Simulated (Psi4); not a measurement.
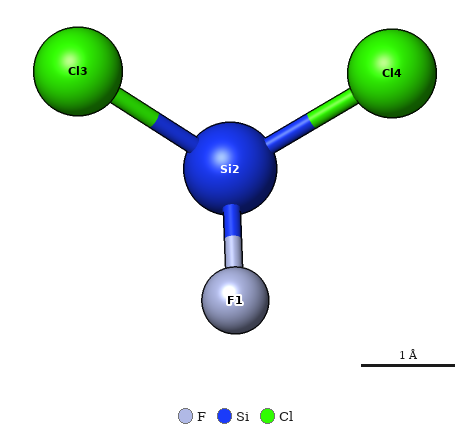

Fig. 1: The structure (ball-and-stick view, seen on its broad side; atoms are numbered from 1 in the order of the input). Bond lengths as drawn: Cl–Si 2.07 Å and F–Si 1.64 Å.

# Frequency calculation, with input and output: SiCl2F (part 1 of 3)

SiCl2F, multiplicity 2, SMILES F[Si](Cl)Cl, computed with SVWN-RPA/aug-cc-pVDZ, UKS (Psi4 1.11).

The geometry was optimised with SVWN-RPA/aug-cc-pVDZ.

**What the program printed**
```
Psi4 1.11 release

gradient() will perform analytic gradient computation.

   => Loading Basis Set <=

    Name: AUG-CC-PVDZ
    Role: ORBITAL
    Keyword: BASIS

         ---------------------------------------------------------
                                   SCF
                              UKS Reference
                        1 Threads,   1525 MiB Core
         ---------------------------------------------------------

  ==> Geometry <==

    Molecular point group: c1
    Full point group: C1

    Geometry (in Bohr), charge = 0, multiplicity = 2:

       Center              X                  Y                   Z               Mass
    ------------   -----------------  -----------------  -----------------  -----------------
         F            2.690066659009    -0.931752661862     1.994323105003    18.998403162730
         SI           0.533802219009    -1.008634281862    -0.226244934997    27.976926534650
         CL          -2.945816630991    -0.850352711862     1.544496475003    34.968852682000
         CL           1.057246909009     2.163529908138    -2.446994384997    34.968852682000

  Running in c1 symmetry.

  Rotational constants: A =      0.16089  B =      0.08021  C =      0.05686 [cm^-1]
  Rotational constants: A =   4823.48345  B =   2404.72622  C =   1704.54537 [MHz]
  Nuclear repulsion =  261.742672927481010

  Charge       = 0
  Multiplicity = 2
  Electrons    = 57
  Nalpha       = 29
  Nbeta        = 28

  ==> Algorithm <==

  SCF Algorithm Type is DF.
  DIIS enabled.
  MOM disabled.
  Fractional occupation disabled.
  Guess Type is SAD.
  Energy threshold   = 1.00e-08
  Density threshold  = 1.00e-08
  Integral threshold = 1.00e-12

  ==> Primary Basis <==

  Basis Set: AUG-CC-PVDZ
    Blend: AUG-CC-PVDZ
    Number of shells: 42
    Number of basis functions: 104
    Number of Cartesian functions: 112
    Spherical Harmonics?: true
    Max angular momentum: 2

  ==> DFT Potential <==

   => LibXC <=

    Version 7.1.2

   => Composite Functional: SVWN <=

    Slater exchange
    Vosko, Wilk & Nusair (VWN5_RPA)

    Deriv               =              1
    GGA                 =          FALSE
    Meta                =          FALSE

    Exchange Hybrid     =          FALSE
    MP2 Hybrid          =          FALSE

   => Exchange Functionals <=

    1.0000         XC_LDA_X

   => Correlation Functionals <=

    1.0000   XC_LDA_C_VWN_RPA

   => LibXC Density Thresholds  <==

    XC_LDA_C_VWN_RPA:  1.00E-15
    XC_LDA_X:  1.00E-15

   => Molecular Quadrature <=

    Radial Scheme          =       TREUTLER
    Pruning Scheme         =           NONE
    Nuclear Scheme         =       TREUTLER

    Blocking Scheme        =         OCTREE
    BS radius alpha        =              1
    Pruning alpha          =              1
    Radial Points          =             75
    Spherical Points       =            302
    Total Points           =          88430
    Total Blocks           =            744
    Max Points             =            255
    Max Functions          =            104
    Weights Tolerance      =       1.00E-15

   => Loading Basis Set <=

    Name: (AUG-CC-PVDZ AUX)
    Role: JKFIT
    Keyword: DF_BASIS_SCF

  ==> Integral Setup <==

  DFHelper Memory: AOs need 0.041 GiB; user supplied 1.059 GiB.
  SCF_SUBTYPE=INCORE selected. In-core MEM_DF algorithm will be used.
  Using in-core AOs.

  ==> MemDFJK: Density-Fitted J/K Matrices <==

    J tasked:                   Yes
    K tasked:                    No
    wK tasked:                   No
    Memory [MiB]:              1084
    Algorithm:                 Core
    Schwarz Cutoff:           1E-12
    Mask sparsity (%):       0.0000
    Fitting Condition:        1E-10

   => Auxiliary Basis Set <=

  Basis Set: (AUG-CC-PVDZ AUX)
    Blend: AUG-CC-PVDZ-JKFIT
    Number of shells: 148
    Number of basis functions: 470
    Number of Cartesian functions: 551
    Spherical Harmonics?: true
    Max angular momentum: 3

  Cached 100.0% of DFT collocation blocks in 0.059 [GiB].

  Minimum eigenvalue in the overlap matrix is 9.6247978262E-04.
  Reciprocal condition number of the overlap matrix is 1.6225224187E-04.
    Using symmetric orthogonalization.

  ==> Pre-Iterations <==

  SCF Guess: Superposition of Atomic Densities via on-the-fly atomic UHF (no occupation information).

   -------------------------
    Irrep   Nso     Nmo
   -------------------------
     A        104     104
   -------------------------
    Total     104     104
   -------------------------

  ==> Iterations <==

                           Total Energy        Delta E     RMS |[F,P]|

   @DF-UKS iter SAD: -1306.12482819528236   -1.30612e+03   0.00000e+00
   @DF-UKS iter   1: -1306.17657853030551   -5.17503e-02   4.59575e-03 DIIS/ADIIS
   @DF-UKS iter   2: -1305.89655811315174    2.80020e-01   9.88344e-03 DIIS/ADIIS
   @DF-UKS iter   3: -1306.25798359594364   -3.61425e-01   1.86102e-03 DIIS/ADIIS
   @DF-UKS iter   4: -1306.27589733350760   -1.79137e-02   2.88336e-04 DIIS/ADIIS
   @DF-UKS iter   5: -1306.27626299100143   -3.65657e-04   1.03383e-04 DIIS/ADIIS
   @DF-UKS iter   6: -1306.27631933923612   -5.63482e-05   4.92693e-05 DIIS
   @DF-UKS iter   7: -1306.27633517756544   -1.58383e-05   1.02187e-05 DIIS
   @DF-UKS iter   8: -1306.27633570742569   -5.29860e-07   2.80916e-06 DIIS
   @DF-UKS iter   9: -1306.27633576120661   -5.37809e-08   6.54168e-07 DIIS
   @DF-UKS iter  10: -1306.27633576340077   -2.19416e-09   9.83690e-08 DIIS
   @DF-UKS iter  11: -1306.27633576344601   -4.52474e-11   1.77009e-08 DIIS
   @DF-UKS iter  12: -1306.27633576344851   -2.50111e-12   1.00419e-08 DIIS
   @DF-UKS iter  13: -1306.27633576344942   -9.09495e-13   1.15541e-09 DIIS
  Energy and wave function converged.

  ==> Post-Iterations <==

   Electrons on quadrature grid:
      Nalpha   =   28.9999806404 ; deviation = -1.936e-05
      Nbeta    =   27.9999798785 ; deviation = -2.012e-05
      Ntotal   =   56.9999605188 ; deviation = -3.948e-05

   @Spin Contamination Metric:   9.790534400E-04
   @S^2 Expected:                7.500000000E-01
   @S^2 Observed:                7.509790534E-01
   @S   Expected:                5.000000000E-01
   @S   Observed:                5.000000000E-01

    Orbital Energies [Eh]
    ---------------------

    Alpha Occupied:

       1A   -100.363539     2A   -100.363538     3A    -65.287617
       4A    -24.155723     5A     -9.191346     6A     -9.191339
       7A     -7.049567     8A     -7.049567     9A     -7.041892
      10A     -7.041891    11A     -7.041275    12A     -7.041271
      13A     -5.169765    14A     -3.612488    15A     -3.611943
      16A     -3.611763    17A     -1.126468    18A     -0.817012
      19A     -0.796580    20A     -0.543715    21A     -0.460744
      22A     -0.447864    23A     -0.434232    24A     -0.398329
      25A     -0.365669    26A     -0.352617    27A     -0.339349
      28A     -0.330145    29A     -0.251292

    Alpha Virtual:

      30A     -0.065591    31A     -0.056015    32A     -0.050217
      33A     -0.017442    34A      0.010946    35A      0.018656
      36A      0.022582    37A      0.045260    38A      0.053300
      39A      0.068407    40A      0.070260    41A      0.073255
      42A      0.101210    43A      0.104578    44A      0.111844
      45A      0.120141    46A      0.135422    47A      0.139067
      48A      0.168870    49A      0.184447    50A      0.189888
      51A      0.202017    52A      0.227574    53A      0.271393
      54A      0.273144    55A      0.274470    56A      0.285821
      57A      0.299658    58A      0.307356    59A      0.353781
      60A      0.361600    61A      0.363812    62A      0.381036
      63A      0.384721    64A      0.421789    65A      0.488033
      66A      0.509975    67A      0.525016    68A      0.528792
      69A      0.560627    70A      0.608138    71A      0.646294
      72A      0.672832    73A      0.683603    74A      0.711256
      75A      0.716585    76A      0.805365    77A      0.824699
      78A      0.832380    79A      1.022088    80A      1.035282
      81A      1.058164    82A      1.069995    83A      1.078896
      84A      1.085457    85A      1.114805    86A      1.138445
      87A      1.143576    88A      1.179229    89A      1.194264
      90A      1.208645    91A      1.230618    92A      1.261922
      93A      1.296570    94A      1.319865    95A      1.362364
      96A      1.423506    97A      1.590231    98A      1.759164
      99A      2.488086   100A      4.298679   101A      4.306278
     102A      4.382563   103A      4.419607   104A      4.482136

    Beta Occupied:

       1A   -100.362564     2A   -100.362564     3A    -65.284676
       4A    -24.153357     5A     -9.190238     6A     -9.190231
       7A     -7.047616     8A     -7.047616     9A     -7.040693
      10A     -7.040691    11A     -7.040450    12A     -7.040447
      13A     -5.166073    14A     -3.609094    15A     -3.608630
      16A     -3.605803    17A     -1.122172    18A     -0.812161
      19A     -0.791971    20A     -0.535169    21A     -0.454082
      22A     -0.443517    23A     -0.427059    24A     -0.393247
      25A     -0.359915    26A     -0.349671    27A     -0.336025
      28A     -0.327721

    Beta Virtual:

      29A     -0.208300    30A     -0.055002    31A     -0.046019
      32A     -0.033594    33A     -0.013160    34A      0.015153
      35A      0.023775    36A      0.025036    37A      0.048255
      38A      0.056136    39A      0.069335    40A      0.072073
      41A      0.076889    42A      0.105789    43A      0.106057
      44A      0.120578    45A      0.127024    46A      0.136800
      47A      0.145642    48A      0.177041    49A      0.189896
      50A      0.192069    51A      0.204855    52A      0.229595
      53A      0.276379    54A      0.277506    55A      0.286110
      56A      0.296062    57A      0.310125    58A      0.313579
      59A      0.359742    60A      0.369942    61A      0.374464
      62A      0.384895    63A      0.389770    64A      0.426352
      65A      0.503467    66A      0.523217    67A      0.537329
      68A      0.542127    69A      0.575357    70A      0.619516
      71A      0.654773    72A      0.685854    73A      0.688625
      74A      0.714632    75A      0.719984    76A      0.808953
      77A      0.827532    78A      0.836581    79A      1.025238
      80A      1.040908    81A      1.060900    82A      1.073944
      83A      1.080910    84A      1.087318    85A      1.120801
      86A      1.145202    87A      1.149401    88A      1.183221
      89A      1.196698    90A      1.211922    91A      1.234598
      92A      1.263958    93A      1.302485    94A      1.325285
      95A      1.368503    96A      1.429140    97A      1.592806
      98A      1.762941    99A      2.495230   100A      4.302097
     101A      4.310249   102A      4.387854   103A      4.422578
     104A      4.487061

    Final Occupation by Irrep:
              A
    DOCC [    28 ]
    SOCC [     1 ]
    NA   [    29 ]
    NB   [    28 ]

  @DF-UKS Final Energy: -1306.27633576344942

   => Energetics <=

    Nuclear Repulsion Energy =            261.7426729274810100
    One-Electron Energy =               -2331.8978692985829184
    Two-Electron Energy =                 848.1253239260925056
    DFT Exchange-Correlation Energy =     -84.2464633184402913
    Empirical Dispersion Energy =           0.0000000000000000
    VV10 Nonlocal Energy =                  0.0000000000000000
    Total Energy =                      -1306.2763357634494241

  UHF NO Occupations:
  HONO-2 :   27  A 1.9999020
  HONO-1 :   28  A 1.9997317
  HONO-0 :   29  A 1.0000000
  LUNO+0 :   30  A 0.0002683
  LUNO+1 :   31  A 0.0000980
  LUNO+2 :   32  A 0.0000881
  LUNO+3 :   33  A 0.0000081

Computation Completed

Properties will be evaluated at   0.000000,   0.000000,   0.000000 [a0]

Properties computed using the SCF density matrix

 Multipole Moments:

 ------------------------------------------------------------------------------------
     Multipole            Electronic (a.u.)      Nuclear  (a.u.)        Total (a.u.)
 ------------------------------------------------------------------------------------

 L = 1.  Multiply by 2.5417464519 to convert [e a0] to [Debye]
 Dipole X            :          0.2989672           -0.4218543           -0.1228871
 Dipole Y            :         -0.0381184           -0.1826416           -0.2207600
 Dipole Z            :          0.2710558           -0.5609856           -0.2899298
 Magnitude           :                                                    0.3845718

 ------------------------------------------------------------------------------------

	total time  =          4 seconds =       0.07 minutes

         ------------------------------------------------------------
                                   SCF GRAD
         ------------------------------------------------------------

  ==> Geometry <==

    Molecular point group: c1
    Full point group: C1

    Geometry (in Bohr), charge = 0, multiplicity = 2:

       Center              X                  Y                   Z               Mass
    ------------   -----------------  -----------------  -----------------  -----------------
         F            2.690066659009    -0.931752661862     1.994323105003    18.998403162730
         SI           0.533802219009    -1.008634281862    -0.226244934997    27.976926534650
         CL          -2.945816630991    -0.850352711862     1.544496475003    34.968852682000
         CL           1.057246909009     2.163529908138    -2.446994384997    34.968852682000

  Nuclear repulsion =  261.742672927481010

  ==> Basis Set <==

  Basis Set: AUG-CC-PVDZ
    Blend: AUG-CC-PVDZ
    Number of shells: 42
    Number of basis functions: 104
    Number of Cartesian functions: 112
    Spherical Harmonics?: true
    Max angular momentum: 2

  ==> DFJKGrad: Density-Fitted SCF Gradients <==

    Gradient:                    1
    J tasked:                  Yes
    K tasked:                   No
    wK tasked:                  No
    Integrals threads:           1
    Memory [MiB]:             1144
    Schwarz Cutoff:          1E-12
    Fitting Condition:       1E-10

   => Auxiliary Basis Set <=

  Basis Set: (AUG-CC-PVDZ AUX)
    Blend: AUG-CC-PVDZ-JKFIT
    Number of shells: 148
    Number of basis functions: 470
    Number of Cartesian functions: 551
    Spherical Harmonics?: true
    Max angular momentum: 3

  ==> DFT Potential <==

   => LibXC <=

    Version 7.1.2

   => Composite Functional: SVWN <=

    Slater exchange
    Vosko, Wilk & Nusair (VWN5_RPA)

    Deriv               =              1
    GGA                 =          FALSE
    Meta                =          FALSE

    Exchange Hybrid     =          FALSE
    MP2 Hybrid          =          FALSE

   => Exchange Functionals <=

    1.0000         XC_LDA_X

   => Correlation Functionals <=

    1.0000   XC_LDA_C_VWN_RPA

   => LibXC Density Thresholds  <==

    XC_LDA_C_VWN_RPA:  1.00E-15
    XC_LDA_X:  1.00E-15

   => Molecular Quadrature <=

    Radial Scheme          =       TREUTLER
    Pruning Scheme         =           NONE
    Nuclear Scheme         =       TREUTLER
```

The Psi4 run behind this (4 atoms in its input) took 85 s on one thread of Intel Xeon 6975P-C (Granite Rapids). The command was `psi4 -i calc.inp -o calc.out -n 1`. The host was shared, so the time is rough.
